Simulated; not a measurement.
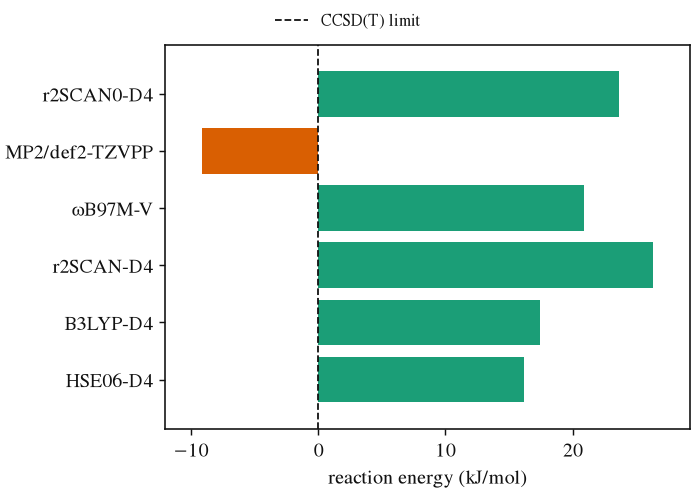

Electronic reaction energy of CBrCl₂F (FC(Cl)(Cl)Br) + HBr (Br) → CBr₂Cl₂ (ClC(Cl)(Br)Br) + HF (F) (SMILES in brackets) at several levels (functionals in def2-TZVPP unless a basis is named), isolated molecules at PBE0-D4 triple-zeta geometries, minima by their frequencies, no zero-point or thermal terms. The line is frozen-core CCSD(T) at the basis limit (MP2 extrapolated from triple and quadruple zeta, plus CCSD(T) less MP2 in a smaller set). The distance of MP2/def2-TZVPP to the limit includes basis error. The limit lies 9.4 kJ/mol from CCSD(T)/def2-TZVPP, so the line itself is uncertain by a part of that.

Question: What range do the values span, the line included?

Answer: From −9.2 kJ/mol (MP2/def2-TZVPP) to 26.4 kJ/mol (r2SCAN-D4).

Question: Give the values.

Answer:
```
         level  kJ/mol  less CCSD(T) limit
    r2SCAN0-D4    23.7                23.7
MP2/def2-TZVPP    −9.2                −9.2
       ωB97M-V    20.9                20.9
     r2SCAN-D4    26.4                26.4
      B3LYP-D4    17.5                17.5
      HSE06-D4    16.2                16.2
 CCSD(T) limit     0.0                 0.0
```

Known limits of this run: no scalar relativity up to krypton; outer-core shells are correlated without core-valence functions, which makes the correlated values less sure.
